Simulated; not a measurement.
# From PBE to G0W0: Ti2CO2 (MXene monolayer), part 2 of 2

How far does one-shot GW move the PBE gap of Ti2CO2 (MXene monolayer)?

PBE, then G0W0 on it, plane waves, PAW. Known limits of the many-body steps: not at the basis limit; coarse mesh for a sheet.

So far. Step 3 (Bands along the symmetry lines): The gap is indirect, with the least direct gap 0.36 eV higher.

### 4. The quasiparticle correction

Now the one-shot GW correction: screening in the RPA, then the self-energy of the levels asked for. This step takes PAW set soft_1 files.

This step: G0W0 on PBE, plane waves, PAW; PAW set soft_1.

Input file input.yaml:

```yaml
crystal:
  lattice:
    - [3.0102786334, 0.0, 0.0]
    - [-1.5051393167, 2.606977769, 0.0]
    - [0.0, 0.0, 32.1]
  atoms:
    - { symbol: C, position: [0.0, 0.0, 0.5] }
    - { symbol: Ti, position: [0.3333333333, 0.6666666667, 0.5405404827] }
    - { symbol: Ti, position: [0.6666666667, 0.3333333333, 0.4594595173] }
    - { symbol: O, position: [0.6666666667, 0.3333333333, 0.5690138949] }
    - { symbol: O, position: [0.3333333333, 0.6666666667, 0.4309861051] }
  periodic: [true, true, false]
kpoints:
  mp_grid: { grid: [9, 9, 1] }
hamiltonian:
  xc: pbe
  pseudopotentials: { kind: paw, paw: { folder: soft_1 } }
scf:
  occupations: { method: fixed }
  convergence: { dr2_threshold: 1.0e-10 }
gw:
  n_empty_bands: 335
  ecut_chi: 70.0
  qp_bands: [v2, c2]
  qp_kpoints: band_edges
  screening: { model: contour_deformation }
```

On the command line:

```
dft run input.yaml --threads 3 --pin off --max-ram 92160MiB --backend cuda --events-out ev --progress --plain --runs-dir out --devices 1 --max-vram 13GiB
```

Numbers of over 12 decimals in the logs are rounded to 6 here.

What it wrote:

```text
GPUs: using 1 of 1 available (devices: 1).
[...]
GPU FFT provider: cuFFT
GPU libraries: cuBLAS 13.8.2, cuFFT 12.4.0, cuSOLVER 12.3.4
Crystal: 5 atoms, lattice volume = 251.912 Å³
Basis set: ecut = 420 eV, 4763 PW (Γ)
Bands: 25, of which v1, the nominal top of the filled ones, is band 20 counted from 1 (19 counted from 0)
Symmetry: 12 space group operations
[...]
k-points: 12 of 81
[...]
GPU buffer pool allocated for 124416 grid points (all kernels)
[...]
SCF iter   1: F=—  HF=-6397.639068 eV  |F-HF|=—  |Δ(HF+E_count)|=         —  Δρ=1.02e-1  dr2=3.09e1  ethr=3.10e-3  ⟨swp⟩=6.2  Hψ=1732  notcnv=0  defer=27
[...]
SCF iter  14: F=-6390.418442 eV  HF=-6390.418442 eV  |F-HF|=6.37e-12  |Δ(HF+E_count)|=  7.09e-11  Δρ=1.19e-7  dr2=2.62e-11  ethr=1.00e-12  ⟨swp⟩=15.2  Hψ=1570  notcnv=0
SCF 1 converged in 14 iterations: F = -6390.418442 eV  dr2 = 2.62e-11
[...]
the band table was solved once the SCF had ended and its energy, with any forces and stress, was formed, with the checks that follow a solve (1958 applications of the Hamiltonian). They found nothing against the state; the energy, forces and stress were not computed again (output.eigenvalues in the input reference)
[...]
NSCF: frozen V_eff on 12 k-points
G₀W₀ screening: q 1/12
[... further progress lines ...]
[...]
SCF converged after 14 iterations
Free energy (F): -6390.418442 eV
[...]
Internal energy: -6390.418442 eV  (E = F + TS)
E sigma→0 (E₀):  -6390.418442 eV
Fermi energy:    -5.833643 eV
[...]
--- Band table (eV; the first three rows and the last of 12) ---
  k-point 0: bands = [... 16 lower, -10.3483, -6.9723, -5.8336, -5.8336, -5.1737, -5.1737, -4.3454, -4.3454, ... 1 higher]
  k-point 1: bands = [... 16 lower, -10.0580, -6.9805, -6.7969, -6.5100, -5.0259, -4.5780, -4.3487, -4.2139, ... 1 higher]
  k-point 2: bands = [... 16 lower, -9.7347, -8.4592, -7.1563, -7.0766, -5.2124, -4.4009, -4.0479, -3.5434, ... 1 higher]
  k-point 11: bands = [... 16 lower, -9.9217, -9.0070, -8.7018, -8.7018, -4.6455, -4.2169, -4.2169, -3.3944, ... 1 higher]
--- G₀W₀: contour deformation, 8 samples at zero and on the imaginary axis and 3 off it, 81 q-points, 335 empty bands' worth ---
  eigenvalues of the whole cell's RPA ε∞ on this k-mesh (on a slab, of 1 + 4πα/V) = 1.1653, 7.6861, 7.6861; static W/v taken at q = 0 is 0.341742
  gw.qp_kpoints: band_edges: 10 of 12 stored k-points solved, in 1 pass; an edge of the gap read off the rows below is read off those points alone
    valence top: of the k-points left out ik 9 came nearest to being solved in a further pass, in band 20 (counted from 1, as in the quasiparticle table): it holds the edge there only if its correction is more favourable than any solved in that band by at least 2.146 eV; those differ by 0.317 eV
    conduction bottom: of the k-points left out ik 9 came nearest to being solved in a further pass, in band 21 (counted from 1, as in the quasiparticle table): it holds the edge there only if its correction is more favourable than any solved in that band by at least 0.603 eV; those differ by 0.145 eV
  `?` marks the rows in doubt; gw_qp.tsv's column doubts and the gw_qp event give each row's grounds
    ik  band        ε_KS         Σx   Σc(E_QP)       V_xc       Z   E_QP_lin       E_QP  E_QP is
     0    19     -5.8336   -19.3237     1.1987   -18.4293  0.6560    -5.5374    -5.5293  root
     0    20     -5.8336   -19.3237     1.1987   -18.4293  0.6560    -5.5374    -5.5293  root
     0    21     -5.1737   -13.9949    -5.9178   -21.1786  0.6304    -4.0272    -3.9078  root ?
     0    22     -5.1737   -13.9949    -5.9178   -21.1786  0.6304    -4.0272    -3.9078  root ?
     1    19     -6.7969   -20.4046     2.6254   -17.8713  0.6466    -6.7059    -6.7049  root
     1    20     -6.5100   -18.6879     0.5227   -18.5515  0.6480    -6.1361    -6.1236  root
     1    21     -5.0259   -13.9180    -5.7428   -20.8768  0.6278    -3.9409    -3.8098  root ?
     1    22     -4.5780   -14.1389    -6.0273   -21.3781  0.6151    -3.4792    -3.3661  root ?
     2    19     -7.1563   -18.8023     1.0758   -18.0363  0.6421    -6.8555    -6.8464  root
     2    20     -7.0766   -20.9723     2.4686   -18.6860  0.6410    -6.8978    -6.8943  root
     2    21     -5.2124   -14.1683    -5.1619   -20.5053  0.6322    -4.1882    -4.0373  root ?
     2    22     -4.4009   -13.7745    -6.9874   -22.0504  0.6096    -3.1937    -3.1123  root
     3    19     -7.6565   -20.6384     2.5650   -18.2337  0.6337    -7.4990    -7.4963  root
     3    20     -7.4033   -19.0455     1.5732   -17.7041  0.6422    -7.1770    -7.1714  root
     3    21     -5.3799   -14.2136    -4.7992   -20.1555  0.6356    -4.4073    -4.2371  root ?
     3    22     -4.1062   -13.8103    -7.3736   -22.4944  0.6023    -2.8669    -2.7957  root
     4    19     -7.7355   -20.6693     2.8733   -17.8804  0.6362    -7.6521    -7.6511  root
     4    20     -7.3720   -19.3925     1.9569   -17.6049  0.6445    -7.2058    -7.2026  root
     4    21     -5.5138   -14.2256    -4.5432   -19.9503  0.6380    -4.5696    -4.3323  root ?
     4    22     -4.2160   -13.5519    -7.0153   -21.8114  0.6040    -3.0570    -2.9718  root
     5    19     -7.3010   -18.6294     0.9318   -18.0301  0.6395    -6.9790    -6.9685  root
     5    20     -6.8732   -21.2276     2.6881   -18.6926  0.6436    -6.7226    -6.7200  root
     5    21     -5.0871   -13.7059    -6.0175   -20.9638  0.6274    -3.9683    -3.8468  root ?
     5    22     -4.4092   -13.8665    -6.3214   -21.4077  0.6067    -3.3053    -3.1894  root ?
     6    19     -7.8299   -18.9137     1.5614   -17.6051  0.6322    -7.5837    -7.5771  root
     6    20     -7.4492   -21.1724     2.6940   -18.6437  0.6352    -7.2869    -7.2838  root
     6    21     -5.0915   -13.8723    -5.6342   -20.7098  0.6279    -4.0242    -3.8882  root ?
     6    22     -4.2055   -13.9022    -6.8289   -21.9959  0.6149    -3.0155    -2.9407  root
     7    19     -7.9546   -19.5747     2.1707   -17.5724  0.6315    -7.7895    -7.7861  root
     7    20     -7.8282   -20.8694     2.8265   -18.1607  0.6337    -7.7121    -7.7103  root
     7    21     -5.1398   -13.8717    -5.2845   -20.3199  0.6299    -4.1299    -3.9762  root ?
     7    22     -4.1406   -13.6869    -7.0388   -21.9800  0.6101    -2.9539    -2.8862  root
     8    19     -7.9154   -19.8403     2.3559   -17.6286  0.6329    -7.7736    -7.7712  root
     8    20     -7.8336   -21.1311     3.0921   -18.1081  0.6350    -7.7650    -7.7644  root
     8    21     -5.1711   -13.9242    -5.1676   -20.2475  0.6304    -4.1747    -4.0154  root ?
     8    22     -4.2405   -13.5497    -7.0708   -21.8788  0.6142    -3.0452    -2.9822  root
    11    19     -8.7018   -22.5233     3.7289   -18.9080  0.6114    -8.5899    -8.5882  root
    11    20     -8.7018   -22.5233     3.7289   -18.9080  0.6114    -8.5899    -8.5882  root
    11    21     -4.6455   -13.8319    -6.6275   -21.7473  0.6172    -3.4464    -3.3577  root
    11    22     -4.2169   -13.2300    -7.3721   -21.8761  0.6049    -3.0218    -2.9429  root
```

The job ended after 43 s (1 × NVIDIA H100 80GB HBM3 (shared by 6 runs) with 3 threads of AMD EPYC 7R13 (Zen 3), shared host; peak memory 1.8 GiB).

This step gave:

```
bands summed                                 : 355
plane waves in the screening matrix          : 319
q-points in the mesh                         : 81
G0W0 gap on the mesh                         : 1.197 eV
k of the valence top                         : 0, 0, 0
k of the conduction bottom                   : 0, 0.4444, 0
starting gap on the mesh                     : 0.3199 eV
Z at the valence top                         : 0.6560
Z at the conduction bottom                   : 0.6380
least direct G0W0 gap on the computed points : 1.622 eV
```

The gap on the mesh goes from 0.32 eV to 1.20 eV, a correction of +0.88 eV. The program marks an edge row as in doubt. Between the two edge states, bare exchange in place of the xc potential would open the gap by 6.62 eV, and correlation takes back 5.74 eV.

Limits: finite bands, cutoff and mesh; coarse mesh for a sheet. v1 is the top filled band, c1 the lowest empty one. The levels before and after the correction (eV, zero at the valence-band top of each column):

```csv
,conduction bottom,valence top
Kohn-Sham,0.32,0.00
G0W0,1.20,0.00
```

|  | level | occupation | energy (eV) |
| --- | --- | --- | --- |
| Kohn-Sham | Γ v2-v1 | 2 | 0.000 |
| Kohn-Sham | Γ c1-c2 | 0 | 0.660 |
| Kohn-Sham | (0 0.444 0) v2 | 2 | -1.902 |
| Kohn-Sham | (0 0.444 0) v1 | 2 | -1.538 |
| Kohn-Sham | (0 0.444 0) c1 | 0 | 0.320 |
| Kohn-Sham | (0 0.444 0) c2 | 0 | 1.618 |
| G0W0 | Γ v2-v1 | 2 | 0.000 |
| G0W0 | Γ c1-c2 | 0 | 1.622 |
| G0W0 | (0 0.444 0) v2 | 2 | -2.122 |
| G0W0 | (0 0.444 0) v1 | 2 | -1.673 |
| G0W0 | (0 0.444 0) c1 | 0 | 1.197 |
| G0W0 | (0 0.444 0) c2 | 0 | 2.558 |

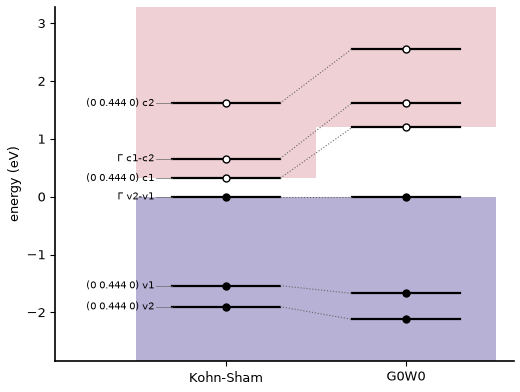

Levels before and after the correction. Shaded: valence and conduction bands. Filled marks are occupied levels, open marks empty ones.

The parts of the quasiparticle energy at the two band edges (eV; QP = start + Σx + Σc − Vxc):

```
 run               edge  start      Σx     Σc     Vxc     Z     QP
G0W0        valence top  -5.83  -19.32   1.20  -18.43  0.66  -5.53
G0W0  conduction bottom  -5.51  -14.23  -4.54  -19.95  0.64  -4.33
```

The mesh misses an edge: the PBE gap is 0.32 eV on it and 0.30 eV over path and its own mesh together. Taking the shift of +0.88 eV as rigid gives 1.18 eV for the zone.

### 5. Spin-orbit coupling

Spin-orbit coupling can split or shift the edges; a non-collinear run measures by how much.

This step: DFT, PBE with spin-orbit coupling, plane waves, PAW; PAW set soft_1.

input.yaml, as its differences from that of step 4:

```diff
@@ -14,13 +14,17 @@
   mp_grid: { grid: [9, 9, 1] }
+  band_path:
+    path: [[0.0, 0.0, 0.0], [0.5, 0.0, 0.0], [0.3333333333, 0.3333333333, 0.0]]
+    npoints: 1
 hamiltonian:
   xc: pbe
-  pseudopotentials: { kind: paw, paw: { folder: soft_1 } }
+  pseudopotentials: { kind: paw_fr, paw: { folder: soft_1 } }
 scf:
-  occupations: { method: fixed }
-  convergence: { dr2_threshold: 1.0e-10 }
-gw:
-  n_empty_bands: 335
-  ecut_chi: 70.0
-  qp_bands: [v2, c2]
-  qp_kpoints: band_edges
-  screening: { model: contour_deformation }
+  occupations: { method: fermi_dirac, width: 0.02 }
+  n_extra_bands: 10
+magnetization:
+  noncollinear: true
+  spin_orbit: true
+output:
+  eigenvalues: true
+  forces: true
+  stress: true
```

What it wrote:

```text
[...]
GPUs: using 1 of 1 available (devices: 1).
[...]
non-collinear run that drives no moment, with spin-orbit: no starting moment large enough to seed its density (crystal.atoms[].spin), no starting occupations that ask for one, no magnetisation constraint and no magnetic field, so the semilocal B_xc is pinned to zero
[...]
GPU FFT provider: cuFFT
GPU libraries: cuBLAS 13.8.2, cuFFT 12.4.0, cuSOLVER 12.3.4
Crystal: 5 atoms, lattice volume = 251.912 Å³
Basis set: ecut = 420 eV, 4763 PW (Γ), exchange–correlation on 48×48×432 points (8 copies of the dense FFT grid, shifted against one another)
Bands: 50, of which v1, the nominal top of the filled ones, is band 40 counted from 1 (39 counted from 0)
Symmetry: 12 space group operations + 12 with time reversal
[...]
k-points: 12 of 81
Projection manifold: j_resolved (fully-relativistic pseudo-atomic orbitals)
[...]
GPU buffer pool allocated for 124416 grid points (all kernels)
[...]
SCF iter   1: F=—  HF=-6397.788206 eV  |F-HF|=—  |Δ(HF+E_count)|=         —  Δρ=1.02e-1  dr2=3.09e1  dr2_m=0.00e0 (ungated)  ethr=3.10e-3  |M|=0.00e0 ∫|m|=0.00e0 μB  |m|>n=0.0e0 m-floor=0.0e0 τ_xc=0.0e0  β_m=0.30  ⟨swp⟩=10.4  Hψ=2034  notcnv=0
[...]
spin=Noncollinear: Resta preconditioning applied to the charge; magnetization (m_x, m_y, m_z) channels mix plain (no charge-response kernel on spin).
[...]
SCF converged after 9 iterations
Magnetization: |M| = 0.0000 μB,  M = (+0.0000, +0.0000, +0.0000) μB
Absolute magnetization: 0.0000 μB (∫|m|)
  site 0: m = (+0.0000, +0.0000, +0.0000) μB, |m| = 0.0000 μB  (R = 0.90 Å)
  site 1: m = (+0.0000, +0.0000, +0.0000) μB, |m| = 0.0000 μB  (R = 0.81 Å)
  site 2: m = (+0.0000, +0.0000, +0.0000) μB, |m| = 0.0000 μB  (R = 0.81 Å)
  site 3: m = (+0.0000, +0.0000, +0.0000) μB, |m| = 0.0000 μB  (R = 0.81 Å)
  site 4: m = (+0.0000, +0.0000, +0.0000) μB, |m| = 0.0000 μB  (R = 0.81 Å)
Free energy (F): -6390.561685 eV
[...]
Internal energy: -6390.561674 eV  (E = F + TS)
E sigma→0 (E₀):  -6390.561680 eV
Entropy (-TS):   -0.000011 eV (-0.002 meV/atom)
Fermi energy:    -5.684078 eV
[...]
--- Forces (eV/Å), atoms counted from 1 ---
  atom   1  C      0.00000000    -0.00000000     0.00000000
  atom   2  Ti     0.00000000    -0.00000000     0.10200948
  atom   3  Ti    -0.00000000     0.00000000    -0.10200948
  atom   4  O     -0.00000000    -0.00000000     0.04988102
  atom   5  O     -0.00000000     0.00000000    -0.04988102
  max |Σ_I F_I| component: 1.39e-17 eV/Å
--- 2D stress c σ (N/m, compression-positive) ---
        2.535861       0.000000       0.000000
        0.000000       2.535861       0.000000
        0.000000       0.000000       0.000000
  P = ½ c Tr σ = 2.5359 N/m
--- Band table (eV; the first three rows and the last of 12) ---
  k-point 0: bands = [... 36 lower, -5.8426, -5.8426, -5.8253, -5.8253, -5.1750, -5.1750, -5.1730, -5.1730, ... 6 higher]
  k-point 1: bands = [... 36 lower, -6.7972, -6.7972, -6.5101, -6.5101, -5.0262, -5.0262, -4.5783, -4.5783, ... 6 higher]
  k-point 2: bands = [... 36 lower, -7.1572, -7.1572, -7.0763, -7.0763, -5.2126, -5.2126, -4.4011, -4.4011, ... 6 higher]
  k-point 11: bands = [... 36 lower, -8.7032, -8.7032, -8.7008, -8.7008, -4.6457, -4.6457, -4.2178, -4.2178, ... 6 higher]
```

Run time: 8.7 s. Hardware: 1 × NVIDIA H100 80GB HBM3 (shared by 6 runs) with 3 threads; peak memory 1 GiB; 13 s of CPU time.

Numbers from this step:

| Property | Result |
| --- | --- |
| gap | 0.2951 eV |
| valence top at | Γ |
| conduction bottom at | M |
| least direct gap | 0.6503 eV |
| cell height | 32.10 Å |
| thickness between outer atoms | 4.431 Å |
| ionisation potential (top face) | 5.825 eV |
| electron affinity (top face) | 5.530 eV |

The gap stands −0.01 eV against PBE.

With spin-orbit coupling the PBE gap goes from 0.304 eV to 0.295 eV, a change of −0.009 eV, read at the same corners and edge points and on the mesh. Added to the G0W0 gap, 1.181 eV (1.197 eV on the mesh, less 0.016 eV for edges off it), it gives 1.172 eV.

### 6. Summary of results

```
PBE gap                              : 0.30 eV, indirect
G0W0 gap on the mesh                 : 1.20 eV, from k = Γ to k = (0.000, 0.444, 0.000)
G0W0 gap over the zone (rigid shift) : 1.18 eV
with the spin-orbit change           : 1.17 eV
GW settings                          : 9×9×1 mesh, 335 empty bands, screening to 70 eV, PAW set soft_1 files
known limits                         : not at the basis limit; coarse mesh for a sheet
```

In words: G0W0 changes the gap by +0.88 eV, from 0.32 eV to 1.20 eV on the mesh: the valence edge shifts by +0.30 eV and the conduction edge by +1.18 eV on the run's own scale; in a sheet such absolute shifts are far from their band limit. Z is 0.66 and 0.64 at the edges, low enough that weight is lost to satellites. The GW step took 43 s, about 3.4 times the 13 s of the PBE step. Bands and cutoff are finite, so the gap is not at the basis limit. The miss can reach some tenths of an eV and take either sign; the mesh is an error of its own. The mesh in the plane is coarse for a sheet; gap and any exciton binding can still move on denser ones. The program marks a band-edge row as in doubt, so the gap is less sure than its digits.

[Paths, hosts, dates, memory and timing lines, banners, echoed tables and standing remarks are left out of the program output.]

[Logs are printed without paths, hosts, clocks, repeated set-up lines and the standing remarks that a program may print on its own settings, such as how far it seeks lower states.]

[Runs of the session that timed out or met a known fault of the program may be left out.]

[Cells called generated may have been cut or substituted from an entry of the Crystallography Open Database or the Materials Project.]

[Hosts, paths, dates, database ids (printed as entryN), source tags and the programs' standing remarks are cut or masked in the printed files.]
